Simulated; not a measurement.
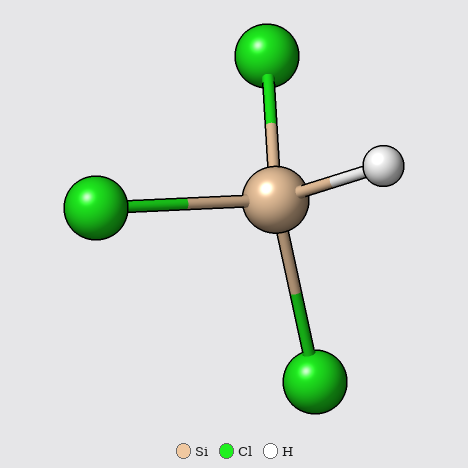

Sticks follow a distance rule. Harmonic vibrations computed with RKS PBE0-D4/def2-TZVP at a stationary point of the same level.

**How many imaginary frequencies does it have?**

A minimum: no imaginary frequency, and the lowest mode lies at 172 cm⁻¹.

**How many vibrational modes are there, and where do they lie?**

9 modes: 172, 172, 250, 495, 604, 604, 800, 800, 2300 cm⁻¹.

Time and hardware: the PBE0-D4/def2-TZVP vibrational analysis behind this (5 atoms in its input) took 44 s of wall time on 4 threads (processor not recorded). The program was a development build.
